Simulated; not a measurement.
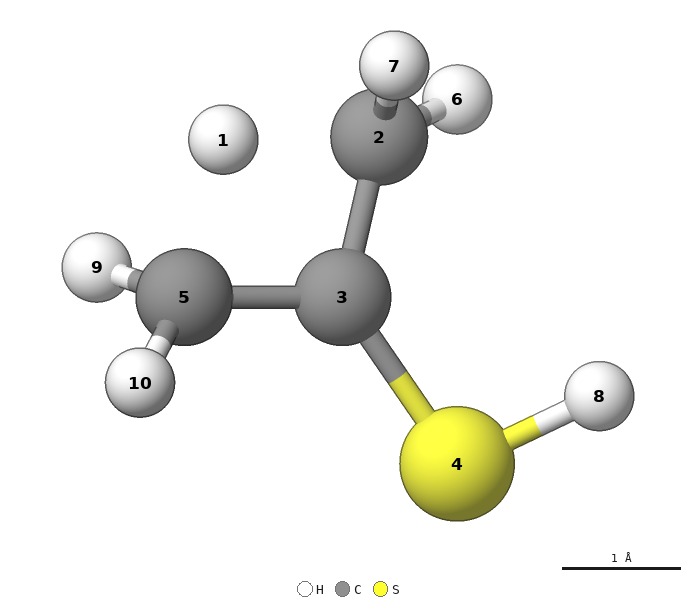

Source: calculation with the program.

The atoms are numbered. Geometry: start.

Estimate the angles C3–C2–H6, C3–C2–H7, C2–C3–S4, C2–C3–C5, S4–C3–C5, C3–S4–H8, C3–C5–H9, C3–C5–H10.

```
    angle  degrees
 C3–C2–H6    122.3
 C3–C2–H7    114.7
 C2–C3–S4    129.8
 C2–C3–C5    105.1
 S4–C3–C5    125.1
 C3–S4–H8     98.0
 C3–C5–H9    115.5
C3–C5–H10    122.2
```

Timing: the PBE0-D4/def2-SVP run behind this (10 atoms in its input) took 41 s of wall time on 4 threads (processor not recorded). The program was a development build.
